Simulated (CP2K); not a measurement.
**CH2BFN2 (SMILES [H]/N=C1/NB1F): MNDO**

Aim: the vertical electron affinity of CH2BFN2 at MNDO, from 2 runs. 

The calculation is run with CP2K 2026.2.

3 further runs of the same task are left out: 2 that didn't finish, 1 set aside as unsound or not needed.

## Step 1: The system as given

CH2BFN2 has 7 atoms, charge 0, and is taken as a singlet. SMILES: `[H]/N=C1/NB1F`. The shape is that of a GFN2-xTB optimisation.

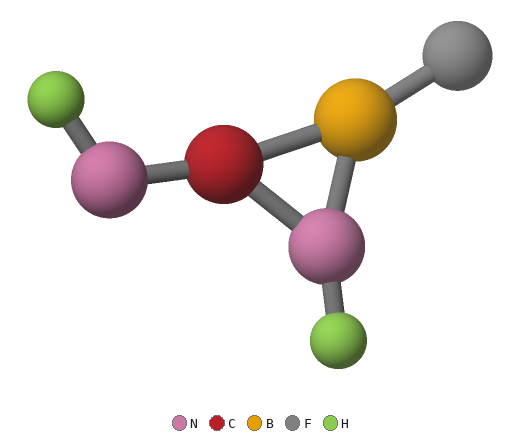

The structure, seen from a chosen angle (nitrogen pink, carbon red, boron amber, fluorine grey, hydrogen green).

## Step 2: Energy and gradient at MNDO

Contents of molecule.inp:

```
&GLOBAL
  PROJECT molecule
  RUN_TYPE ENERGY_FORCE
  PRINT_LEVEL MEDIUM
&END GLOBAL

&FORCE_EVAL
  METHOD Quickstep
  &DFT
    CHARGE 0
    MULTIPLICITY 1
    &QS
      METHOD MNDO
      EPS_DEFAULT 1.0E-10
      &SE
        &COULOMB
          CUTOFF [angstrom] 50
          RC_RANGE [angstrom] 0
        &END COULOMB
        &EXCHANGE
          CUTOFF [angstrom] 50
          RC_RANGE [angstrom] 0
        &END EXCHANGE
      &END SE
    &END QS
    &POISSON
      PERIODIC NONE
      POISSON_SOLVER ANALYTIC
    &END POISSON
    &SCF
      SCF_GUESS ATOMIC
      EPS_SCF 1.0E-07
      MAX_SCF 150
      ADDED_MOS 4
      &DIAGONALIZATION
        ALGORITHM STANDARD
      &END DIAGONALIZATION
      &MIXING
        METHOD DIRECT_P_MIXING
        ALPHA 0.4
      &END MIXING
    &END SCF
    ! extra output
    &PRINT
      &MOMENTS
        PERIODIC F
        REFERENCE COM
        MAX_MOMENT 1
      &END MOMENTS
      &MO ON
        ENERGIES T
        OCCUPATION_NUMBERS T
        NDIGITS 6
        &EACH
          QS_SCF 0
        &END EACH
        ADD_LAST NUMERIC
      &END MO
      &HIRSHFELD OFF
      &END HIRSHFELD
    &END PRINT
  &END DFT
  ! atoms, cell and kinds
  &SUBSYS
    &CELL
      ABC [angstrom] 15.2 13.9 15.9
      PERIODIC NONE
    &END CELL
    &COORD
      SCALED T
      N    0.44974474   0.50667806   0.61485346
      C    0.48398750   0.51490971   0.54379308
      N    0.55913816   0.47637806   0.50694843
      B    0.51120461   0.53713273   0.45443396
      F    0.51858750   0.56851331   0.37678050
      H    0.39333421   0.54472842   0.62321950
      H    0.60666579   0.43148669   0.52668428
    &END COORD
  &END SUBSYS
  &PRINT
    &FORCES ON
    &END FORCES
  &END PRINT
&END FORCE_EVAL
```

Started as:

```console
$ OMP_NUM_THREADS=1 cp2k.psmp -i molecule.inp -o molecule.out
```

Output:

```text
CP2K| version string:                                       CP2K version 2026.2
[...]
 GLOBAL| Method name                                                        CP2K
[...]
 GLOBAL| Run type                                                   ENERGY_FORCE
[...]
                             - Atoms:                                          7
[...]
                             - Spherical basis functions:                     22
[...]
 Number of electrons:                                                         26
[...]
     1 P_Mix/Diag. 0.40E+00    0.0     0.71175799       -34.0622855161 -3.41E+01
[...]
    18 DIIS/Diag.  0.64E-07    0.0     0.00000009       -41.1748605126 -1.35E-13
  *** SCF run converged in    18 steps ***
  Core-core repulsion energy [eV]:                           1699.71435821909859
  Core Hamiltonian energy [eV]:                             -1842.77569350045519
  Two-electron integral energy [eV]:                        -1954.72719873613505
  Electronic energy [eV]:                                   -2820.13929286852272
  Total energy [eV]:                                        -1120.42493464942413
  Atomic reference energy [eV]:                              1118.87843807134982
  Heat of formation [kcal/mol]:                               -35.66306113613052
[...]
 SE_DIPOLE| Moment [Debye]         -0.14909234      -0.07002065       0.41671497
 SE_DIPOLE| Derivative [a.u.]       0.00000000       0.00000000       0.00000000
 ENERGY| Total FORCE_EVAL ( QS ) energy [hartree]            -41.174860512633188
 FORCES| Atomic forces [hartree/bohr]
 FORCES|   Atom     x               y               z               |f|
 FORCES|      1 -2.77503662E-02  2.07488085E-03  4.03986284E-02   4.90554496E-02
 FORCES|      2 -1.92001792E-02  1.88575301E-02 -1.37627079E-02   3.02268995E-02
 FORCES|      3  3.90790614E-02 -2.36261049E-02 -7.31918346E-03   4.62486359E-02
 FORCES|      4  1.50942032E-02  7.29217594E-03 -4.24922536E-02   4.56793435E-02
 FORCES|      5 -7.91044510E-03 -7.32427058E-03  3.06883819E-02   3.25268638E-02
 FORCES|      6  8.62106068E-03 -5.42960678E-03 -9.85121011E-04   1.02359064E-02
 FORCES|      7 -7.93333483E-03  8.15539537E-03 -6.52774436E-03   1.31171537E-02
 FORCES| Sum    -3.05311332E-16 -6.38378239E-16 -1.13797860E-15
 FORCES| Total atomic force                                       1.34005115E-15
[...]
```

Run time: 1.6 s. Hardware: 1 thread of Intel Xeon Platinum 8259CL at 2.50GHz (Skylake/Cascade Lake), shared host; peak memory 0.18 GiB.

## Step 3: The doublet anion, same level

Contents of gas.inp:

```
&GLOBAL
    PROJECT_NAME gas
    RUN_TYPE ENERGY_FORCE
    PRINT_LEVEL MEDIUM
&END GLOBAL

&FORCE_EVAL
    METHOD QUICKSTEP
    &DFT
        CHARGE -1
        MULTIPLICITY 2
        UKS T
        # Quickstep
        &QS
            METHOD MNDO
            EPS_DEFAULT 1.0E-10
            &SE
                &COULOMB
                    CUTOFF [angstrom] 50
                    RC_RANGE [angstrom] 0
                &END COULOMB
                &EXCHANGE
                    CUTOFF [angstrom] 50
                    RC_RANGE [angstrom] 0
                &END EXCHANGE
            &END SE
        &END QS
        &POISSON
            PERIODIC NONE
            POISSON_SOLVER ANALYTIC
        &END POISSON
        # self-consistent field
        &SCF
            SCF_GUESS ATOMIC
            EPS_SCF 1.0E-07
            MAX_SCF 80
            &DIAGONALIZATION
                ALGORITHM STANDARD
            &END DIAGONALIZATION
            &MIXING
                METHOD DIRECT_P_MIXING
                ALPHA 0.4
            &END MIXING
        &END SCF
        # extra output
        &PRINT
            &MOMENTS
                PERIODIC F
                REFERENCE COM
                MAX_MOMENT 1
            &END MOMENTS
            &MO ON
                ENERGIES T
                OCCUPATION_NUMBERS T
                NDIGITS 6
                &EACH
                    QS_SCF 0
                &END EACH
                ADD_LAST NUMERIC
            &END MO
            &HIRSHFELD OFF
            &END HIRSHFELD
        &END PRINT
    &END DFT
    # structure
    &SUBSYS
        # box in angstrom
        &CELL
            ABC [angstrom] 15.2 13.9 15.9
            PERIODIC NONE
        &END CELL
        &COORD
            SCALED T
            N    0.44974474   0.50667806   0.61485346
            C    0.48398750   0.51490971   0.54379308
            N    0.55913816   0.47637806   0.50694843
            B    0.51120461   0.53713273   0.45443396
            F    0.51858750   0.56851331   0.37678050
            H    0.39333421   0.54472842   0.62321950
            H    0.60666579   0.43148669   0.52668428
        &END COORD
    &END SUBSYS
    # extra output
    &PRINT
        &FORCES ON
        &END FORCES
    &END PRINT
&END FORCE_EVAL
```

Started as:

```console
$ OMP_NUM_THREADS=1 cp2k.psmp -i gas.inp > gas.out 2>&1
```

Output:

```text
CP2K| version string:                                       CP2K version 2026.2
[...]
 GLOBAL| Method name                                                        CP2K
[...]
 GLOBAL| Run type                                                   ENERGY_FORCE
[...]
                             - Atoms:                                          7
[...]
                             - Spherical basis functions:                     22
[...]
 Number of electrons:                                                         14
[...]
     1 P_Mix/Diag. 0.40E+00    0.0     0.49249286       -34.3466606743 -3.43E+01
[...]
    64 DIIS/Diag.  0.81E-07    0.0     0.00000010       -41.1640430691 -1.71E-13
  *** SCF run converged in    64 steps ***
  Core-core repulsion energy [eV]:                           1699.71435821909859
  Core Hamiltonian energy [eV]:                             -1882.29846293073592
  Two-electron integral energy [eV]:                        -1875.09294466055667
  Electronic energy [eV]:                                   -2819.84493526101414
  Total energy [eV]:                                        -1120.13057704191579
  Atomic reference energy [eV]:                              1118.87843807134982
  Heat of formation [kcal/mol]:                               -28.87501291068144
[...]
 SE_DIPOLE| Moment [Debye]         -1.22311173       0.25534653       1.41625443
 SE_DIPOLE| Derivative [a.u.]       0.00000000       0.00000000       0.00000000
 ENERGY| Total FORCE_EVAL ( QS ) energy [hartree]            -41.164043069130251
 FORCES| Atomic forces [hartree/bohr]
 FORCES|   Atom     x               y               z               |f|
 FORCES|      1 -2.75239332E-02 -1.75581676E-02  8.76239714E-02   9.35083767E-02
 FORCES|      2 -1.05911501E-02  7.47953745E-03 -1.37309144E-03   1.30384555E-02
 FORCES|      3  3.43777073E-02 -2.78539033E-02  1.04638502E-02   4.54660186E-02
 FORCES|      4  4.46341208E-04  2.53178147E-02 -6.02694096E-02   6.53727213E-02
 FORCES|      5  6.81418758E-03  6.02586067E-03 -2.63053850E-02   2.78337462E-02
 FORCES|      6  5.77352581E-03  3.88036776E-05 -9.61686424E-03   1.12169151E-02
 FORCES|      7 -9.29667855E-03  6.55005440E-03 -5.23071301E-04   1.13844213E-02
 FORCES| Sum    -3.33066907E-16  2.22044605E-16 -2.22044605E-16
 FORCES| Total atomic force                                       4.57756680E-16
[...]
```

Wall time 2 s (1 thread of Intel Xeon Platinum 8259CL at 2.50GHz (Skylake/Cascade Lake), shared host); peak memory 0.19 GiB.

## Step 4: Outcome

At MNDO:

| quantity | value |
| --- | --- |
| singlet CH2BFN2: total energy | -41.17486 Eh |
| singlet CH2BFN2: dipole moment | 0.45 D |
| singlet CH2BFN2: HOMO energy | -10.62 eV |
| singlet CH2BFN2: LUMO energy | 0.74 eV |
| singlet CH2BFN2: HOMO–LUMO gap | 11.35 eV |
| singlet CH2BFN2: heat of formation at this unrelaxed shape | -35.7 kcal/mol |
| singlet CH2BFN2: largest force on an atom | 2.523 eV/Å |
| doublet anion: total energy | -41.16404 Eh |
| doublet anion: HOMO energy (highest over α and β) | -0.15 eV |
| doublet anion: heat of formation at this unrelaxed shape | -28.9 kcal/mol |
| doublet anion: largest force on an atom | 4.808 eV/Å |
| vertical electron affinity (to the doublet anion) | -0.294 eV |

What this shows: The anion lies 0.29 eV (28.4 kJ/mol) above the neutral: the electron isn't bound at this level. The largest force (singlet CH2BFN2) is 2.52 eV/Å: the shape isn't a stationary point for this species at this level.
